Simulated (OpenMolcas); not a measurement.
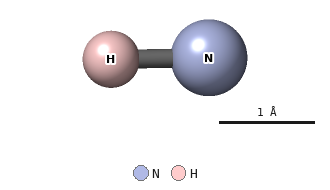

The input geometry (ball-and-stick view, seen on its broad side).

## Single-point calculation, with input and output: NH

NH (imidogen), multiplicity 3, SMILES [NH], computed with HF/6-31G*, ROHF (OpenMolcas 26.06).

Input file
```
>>> EXPORT MOLCAS_PRINT=2

&GATEWAY
 BASLIB=$CurrDir
 COORD
 2
 bohr
 N      0.00000000     0.00000000     0.00000000
 H      0.00000000     0.00000000     1.95815311
 BASIS=6-31Gs
 GROUP=NoSym

&SEWARD

&SCF
 UHF
 SPIN=3
 PRORBITALS=1 1

&RASSCF
 FILEORB=$Project.UnaOrb
 SPIN=3
 NACTEL=2 0 0
 INACTIVE=3
 RAS2=2
 OUTORBITALS=Canonical
 ORBLISTING=Nothing
```

Hardware: 1 thread of Intel Xeon @ 2.50GHz (Skylake/Cascade Lake), 12 GiB of memory available, shared host.

Launched with:
```bash
export MOLCAS_MEM=1860
pymolcas step1.input > step1.log
```

Output
```
--- Start Module: gateway ---

                                              &GATEWAY

                       available to each process: 1.9 GB of memory, 1 thread

 Basis Set     1 Label: N.6-31GS
 Basis set is read from library:.
 basistype.tbl is not found

 Basis Set     2 Label: H.6-31GS
 Basis set is read from library:.
 basistype.tbl is not found

++    Symmetry information:
      ---------------------

                    Character Table for C1

                             E
                    a        1  x, y, xy, Rz, z, xz, Ry, yz, Rx, I
--

++    Basis set information:
      ----------------------

      Basis set label: N.6-31GS.........

      Electronic valence basis set:
      ------------------
      Associated Effective Charge   7.000000 au
      Associated Actual Charge      7.000000 au
      Nuclear Model: Point charge

      Shell  nPrim  nBasis  Cartesian Spherical Contaminant
         s      10       3        X
         p       4       2        X
         d       1       1                 X

      Basis set label: H.6-31GS.........

      Electronic valence basis set:
      ------------------
      Associated Effective Charge   1.000000 au
      Associated Actual Charge      1.000000 au
      Nuclear Model: Point charge

      Shell  nPrim  nBasis  Cartesian Spherical Contaminant
         s       4       2        X
--

++    Molecular structure info:
      -------------------------

                    ************************************************
                    **** Cartesian Coordinates / bohr, angstrom ****
                    ************************************************

     Center  Label                x              y              z                     x              y              z
        1      N1               0.000000       0.000000       0.000000              0.000000       0.000000       0.000000
        2      H2               0.000000       0.000000       1.958153              0.000000       0.000000       1.036210
--

            Nuclear Potential Energy              3.57479707 au

--- Stop Module: gateway /rc=_RC_ALL_IS_WELL_ ---

--- Start Module: seward ---

                                              &SEWARD

                       available to each process: 1.9 GB of memory, 1 thread

               SEWARD will generate:
                  Multipole Moment integrals up to order  2
                  Kinetic Energy integrals
                  Nuclear Attraction integrals (point charge)
                  One-Electron Hamiltonian integrals
                  Velocity integrals
                  Orbital angular momentum around (  0.0000   0.0000   0.1315 )
                  Velocity quadrupole around (  0.0000   0.0000   0.1315 )
                  Two-Electron Repulsion integrals

                   Integrals are discarded if absolute value <: 1.00E-14
                   Integral cutoff threshold is set to       <: 1.00E-16

            Nuclear Potential Energy              3.57479707 au

      Basis set specifications :
      Symmetry species         a
      Basis functions           16

--- Stop Module: seward /rc=_RC_ALL_IS_WELL_ ---
--- Module seward spent 1 second ---

--- Start Module: scf ---

                                                &SCF

                       available to each process: 1.9 GB of memory, 1 thread

++    Input section:
      --------------

      Header of the integral files:

      Cartesian coordinates in angstrom:
      -----------------------------------------------------
      No.  Label        X            Y            Z
      -----------------------------------------------------
       1   N1         0.00000000   0.00000000   0.00000000
       2   H2         0.00000000   0.00000000   1.03621000
      -----------------------------------------------------
      Nuclear repulsion energy =    3.57479707
--

++    Orbital specifications:
      -----------------------

      Symmetry species               1
                                     a
      Frozen orbitals                0
      Start temperature = 0.500
      End temperature   = 0.010
      Temperature Factor= 0.460
      Deleted orbitals               0
      Total number of orbitals      16
      Number of basis functions     16
--

      Molecular charge                           0.000

++    Optimization specifications:
      ----------------------------

      SCF Algorithm: Conventional USCF
      D(i)-D(i-1) density differences are used
      Number of density matrices in core                 5
      Maximum number of NDDO SCF iterations            400
      Maximum number of HF SCF iterations              400
      Threshold for SCF energy change             1.00E-09
      Threshold for density matrix                1.00E-04
      Threshold for Fock matrix                   1.50E-04
      Threshold for linear dependence             1.00E-09
      Threshold at which DIIS is turned on        1.50E-01
      Maximum depth in the DIIS procedure                5
      Maximum depth in the BFGS Hessian update          30
      Threshold at which QNR/C2DIIS is turned on  7.50E-02
      Threshold for Norm(delta) (QNR/C2DIIS)      1.00E-03
      All orbitals punched on: UHFORB
--

      Input vectors read from INPORB
      Orbital file label: *Guess orbitals

++ Convergence information
                               UHF SCF        iterations: Energy and convergence statistics

Iter     Tot. SCF        One-elec.       Two-elec.     Energy      Max Dij or  Max Fij      DNorm      TNorm      AccCon     Time
         Energy          Energy          Energy        Change      Delta Norm                                                in Sec.
   1   -53.635505208   -80.891762204    23.681459926   0.00E+00    8.83E-02*   3.90E-01*    3.76E+00   2.24E+01   None         0.
   2   -54.157515027   -80.169360777    22.437048680  -5.22E-01*   6.13E-02*   7.05E-02*    2.30E+00   2.18E+01   EDIIS        0.
   3   -54.684863242   -81.687956221    23.428295909  -5.27E-01*   5.80E-02*   8.06E-02*    2.29E+00   2.23E+01   EDIIS        0.
   4   -54.930225965   -81.414949268    22.909926233  -2.45E-01*   4.73E-02*   3.72E-02*    9.01E-01   2.22E+01   EDIIS        0.
   5   -54.957104618   -81.628265638    23.096363950  -2.69E-02*   2.17E-02*   1.29E-02*    1.85E-01   2.23E+01   EDIIS        0.
   6   -54.958149766   -81.584856685    23.051909850  -1.05E-03*   1.53E-02*   8.04E-03*    8.17E-02   2.22E+01   EDIIS        0.

       Fermi aufbau procedure completed!
      nOcc(alpha)=    5
      nOcc(beta) =    3

   7   -54.958392277   -81.597573310    23.064383963  -2.43E-04*   4.00E-03*   7.07E-03*    4.49E-02   2.22E+01   c2DIIS       0.
   8   -54.958486366   -81.591568207    23.058284772  -9.41E-05*   3.38E-03*   1.05E-03*    1.10E-02   2.22E+01   QNRc2DIIS    0.
   9   -54.958491343   -81.596356533    23.063068121  -4.98E-06*   5.96E-03*   5.43E-04*    5.09E-03   2.22E+01   QNRc2DIIS    0.
  10   -54.958495301   -81.596585113    23.063292742  -3.96E-06*   1.24E-03*   2.04E-04*    9.03E-03   2.22E+01   QNRc2DIIS    0.
  11   -54.958495513   -81.595328291    23.062035708  -2.12E-07*   1.88E-04    4.04E-05     1.91E-03   2.22E+01   QNRc2DIIS    0.
  12   -54.958495521   -81.595309379    23.062016788  -7.54E-09*   2.49E-05    5.12E-06     3.47E-04   2.22E+01   QNRc2DIIS    0.
  13   -54.958495521   -81.595314526    23.062021935  -1.27E-10    1.86E-06    5.74E-07     4.86E-05   2.22E+01   QNRc2DIIS    0.

       Convergence after  13 Iterations
--

 *****************************************************************************************************************************
 *                                             SCF/KS-DFT Program, Final results                                             *
 *                                                       Final Results                                                       *
 *****************************************************************************************************************************

::    Total SCF energy                                -54.9584955207
      One-electron energy                             -81.5953145259
      Two-electron energy                              23.0620219353
      Nuclear repulsion energy                          3.5747970699
      Kinetic energy (interpolated)                    54.9203842675
      Virial theorem                                    1.0006939364
      Total spin, S(S+1)                                2.0141677767
      Total spin, S                                     1.0047151812
      Max non-diagonal density matrix element           0.0000009145
      Max non-diagonal Fock matrix element              0.0000001675

      All orbitals with orbital energies smaller than  E(LUMO)+0.5 are printed

++    Molecular orbitals:
      -------------------

      Title: UHF orbitals (alpha)

      Molecular orbitals for symmetry species 1: a

          Orbital            1         2         3         4         5         6
          Energy          -15.6388   -1.1697   -0.5810   -0.5413   -0.5413    0.2363
          Occ. No.          1.0000    1.0000    1.0000    1.0000    1.0000    0.0000

--

      All orbitals with orbital energies smaller than  E(LUMO)+0.5 are printed

++    Molecular orbitals:
      -------------------

      Title: UHF orbitals (beta)

      Molecular orbitals for symmetry species 1: a

          Orbital            1         2         3         4         5         6
          Energy          -15.5767   -0.9198   -0.5027    0.1545    0.1545    0.2637
          Occ. No.          1.0000    1.0000    1.0000    0.0000    0.0000    0.0000

--

++    Molecular charges:
      ------------------

      Mulliken charges per centre and basis function type
      ---------------------------------------------------

                            N1                      H2
                     alpha        beta       alpha        beta
      1s           1.9985      1.9356      0.2775      0.3989
      2px          0.9992      0.0000      0.0000      0.0000
      2pz          0.7154      0.6559      0.0000      0.0000
      2py          0.9992      0.0000      0.0000      0.0000
      3d2+         0.0000      0.0000      0.0000      0.0000
      3d1+         0.0008      0.0000      0.0000      0.0000
      3d0          0.0087      0.0096      0.0000      0.0000
      3d1-         0.0008      0.0000      0.0000      0.0000
      3d2-         0.0000      0.0000      0.0000      0.0000
      Total        4.7225      2.6011      0.2775      0.3989
      Total              7.3236                  0.6764

      Charge           -0.3236                  0.3236

      Total electronic charge=    8.000000

      Total            charge=   -0.000000
--

++    Molecular orbitals:
      -------------------

      Title: Natural orbitals

      Molecular orbitals for symmetry species 1: a

          Orbital            1         2         3         4         5         6         7         8         9        10
          Energy          -15.5957   -0.5562   -1.0362   -0.1696   -0.1696    0.6807    1.3247    1.1935    0.9367    0.7958
          Occ. No.          2.0000    1.9988    1.9942    1.0000    1.0000    0.0058    0.0013    0.0000    0.0000    0.0000

          Orbital           11        12        13        14        15        16
          Energy            0.9367    2.0597    2.0234    2.0234    1.9873    1.9873
          Occ. No.          0.0000    0.0000    0.0000    0.0000    0.0000    0.0000

--

++    Molecular properties:
      ---------------------

      Charge (e):
                      =   -0.0000
      Dipole Moment (debye):
      Origin of the operator (angstrom)=    0.0000    0.0000    0.0696
                   X= -5.8251E-16               Y=  3.2091E-16               Z=  1.7414E+00           Total=  1.7414E+00
      Quadrupole Moment (debye*angstrom):
      Origin of the operator (angstrom)=    0.0000    0.0000    0.0696
                  XX= -6.1563E+00              XY=  1.1769E-15              XZ=  1.0563E-16              YY= -6.1563E+00
                  YZ=  1.0582E-16              ZZ= -5.5943E+00
      In traceless form (debye*angstrom)
                  XX= -2.8098E-01              XY=  1.7654E-15              XZ=  1.5845E-16              YY= -2.8098E-01
                  YZ=  1.5873E-16              ZZ=  5.6196E-01
--

--- Stop Module: scf /rc=_RC_ALL_IS_WELL_ ---
--- Module scf spent 1 second ---

--- Start Module: rasscf ---

                                              &RASSCF

                       available to each process: 1.9 GB of memory, 1 thread

      Header of the ONEINT file:
      --------------------------

      OrdInt status: non-squared

      Cartesian coordinates in angstrom:
      -----------------------------------------------------
      No.  Label        X            Y            Z
      -----------------------------------------------------
       1   N1         0.00000000   0.00000000   0.00000000
       2   H2         0.00000000   0.00000000   1.03621000
      -----------------------------------------------------
      Nuclear repulsion energy =    3.57479707

++    Wave function specifications:
      -----------------------------

      Number of closed shell electrons           6
      Number of electrons in active shells       2
      Max number of holes in RAS1 space          0
      Max nr of electrons in RAS3 space          0
      Number of inactive orbitals                3
      Number of active orbitals                  2
      Number of secondary orbitals              11
      Spin quantum number                      1.0
      State symmetry                             1
--

++    Orbital specifications:
      -----------------------

      Symmetry species                           1
                                                 a
      Frozen orbitals                            0
      Inactive orbitals                          3
      Active orbitals                            2
      RAS1 orbitals                              0
      RAS2 orbitals                              2
      RAS3 orbitals                              0
      Secondary orbitals                        11
      Deleted orbitals                           0
      Number of basis functions                 16
--

++    CI expansion specifications:
      ----------------------------

      Number of CSFs                             1
      Number of determinants                     1
      Number of root(s) required                 1
      Root chosen for geometry opt.              1
      CI root used                               1

      highest root included in the CI            1
      max. size of the explicit Hamiltonian      1
--

++    Optimization specifications:
      ----------------------------

      RASSCF algorithm: Conventional
      Maximum number of macro iterations       200
      Maximum number of SX iterations          100
      Threshold for RASSCF energy            1.000E-08
      Threshold for max MO rotation          1.000E-01
      Threshold for max BLB element          1.000E-04
      Level shift parameter                  5.000E-01
      Make Quasi-Newton update
--

      The MO-coefficients are taken from the file:
      step1.UnaOrb
      Title:UHF natural orbitals

      Total molecular charge    0.00

      ************************************************************************************************************************
      *                                            Wave function control section                                             *
      ************************************************************************************************************************

                                         RASSCF iterations: Energy and convergence statistics
                                         ----------------------------------------------------

          iter iter root      energy       change     param      element    value   shift minimum  type update hh:mm:ss
 Nr of preliminary CI iterations:   1
        1   1    9    1   -54.95130129    0.00E+00   3.51E-03    3   6 1 -7.92E-03*  0.11   0.00    SX    NO    0:00:00
        2   1    8    1   -54.95139689   -9.56E-05*  1.14E-03    3   6 1 -3.78E-03*  0.11   0.00    SX    NO    0:00:00
        3   1    7    1   -54.95140698   -1.01E-05* -3.73E-04    3   6 1 -8.87E-04*  0.11   0.00    SX    NO    0:00:00
        4   1    7    1   -54.95140815   -1.17E-06*  1.21E-04    3   6 1 -3.97E-04*  0.11   0.00    SX    NO    0:00:00
        5   1    6    1   -54.95140829   -1.39E-07*  5.73E-05    3   6 1 -1.07E-04*  0.11   1.47    LS   YES    0:00:00
        6   1    6    1   -54.95140830   -1.61E-08* -3.17E-05    2   7 1  4.18E-05   0.11   1.00    QN   YES    0:00:00
        7   1    5    1   -54.95140831   -3.24E-09   4.39E-06    2   7 1 -1.16E-05   0.11   0.83    QN   YES    0:00:00
      Convergence after  7 iterations
        8   1    5    1   -54.95140831   -1.79E-10   4.39E-06    2   6 1 -2.48E-06   0.11   0.83    QN   YES    0:00:00

      ************************************************************************************************************************
                                                      Wave function printout:
                       occupation of active orbitals, and spin coupling of open shells (u,d: Spin up or down)
      ************************************************************************************************************************

      Note: transformation to natural orbitals
      has been made, which may change the order of the CSFs.

      printout of CI-coefficients larger than  0.05 for root  1
      energy=     -54.951408
      conf/sym  11     Coeff  Weight
             1  uu   1.00000 1.00000

      Natural orbitals and occupation numbers for root  1
      sym 1:   1.000000   1.000000

      ************************************************************************************************************************
      *                                                    Final results                                                     *
      ************************************************************************************************************************

++    Final optimization conditions:
      ------------------------------

      Average CI energy                             -54.95140831
      RASSCF energy for state  1                    -54.95140831
      Super-CI energy                                -0.00000000
      RASSCF energy change                           -0.00000000
      Max change in MO coefficients              -4.588E-06
      Max non-diagonal density matrix element     4.392E-06
      Maximum BLB matrix element                 -2.480E-06
      (orbital pair   2,   6 in symmetry   1)
      Norm of electronic gradient            3.455E-06
--

      Final state energy(ies):
      ------------------------

::    RASSCF root number  1 Total energy:    -54.95140831
      Von Neumann Entropy (Root   1) =  1.00000

      Mulliken population analysis for root number:  1
      -----------------------------------------------

++    Molecular charges:
      ------------------

      Mulliken charges per centre
      ---------------------------

                N1      H2
      Total    7.3334  0.6666

      N-E     -0.3334  0.3334

      Total electronic charge=    8.000000

      Total            charge=   -0.000000
--

      Expectation values of various properties for root number:  1
      -----------------------------------------------------------

++    Molecular properties:
      ---------------------

      Charge (e):
                      =   -0.0000
      Dipole Moment (debye):
      Origin of the operator (angstrom)=    0.0000    0.0000    0.0696
                   X= -1.9394E-13               Y= -1.3149E-13               Z=  1.7363E+00           Total=  1.7363E+00
      Quadrupole Moment (debye*angstrom):
      Origin of the operator (angstrom)=    0.0000    0.0000    0.0696
                  XX= -6.1797E+00              XY= -1.1258E-15              XZ= -5.5882E-14              YY= -6.1797E+00
                  YZ= -1.3967E-14              ZZ= -5.5614E+00
      In traceless form (debye*angstrom)
                  XX= -3.0914E-01              XY= -1.6886E-15              XZ= -8.3823E-14              YY= -3.0914E-01
                  YZ= -2.0950E-14              ZZ=  6.1829E-01
--

      Mulliken spin population analysis for root number:  1
      ---------------------------------------------------

++    Molecular charges:
      ------------------

      Mulliken spin population per centre
      ---------------------------

                N1      H2
      Total    2.0000 -0.0000

      Total electronic spin=    2.000000
--

      Canonical orbitals are written to the RASORB file
      Natural orbitals for root   1 are written to the RASORB.1 file
      Spin density orbitals for root   1 are written to the SPDORB.1 file

--- Stop Module: rasscf /rc=_RC_ALL_IS_WELL_ ---

.##################.
.# Happy landing! #.
.##################.

    Timing: Wall=3.67 User=2.99 System=0.66
```

Results in brief

| quantity | value |
| --- | --- |
| outcome | converged |
| total energy | −54.951408 hartree |
| basis functions | 16 |
| dipole moment | 1.74 debye |
| wall time | 4.2 s |
| peak memory | 0.37 GiB |
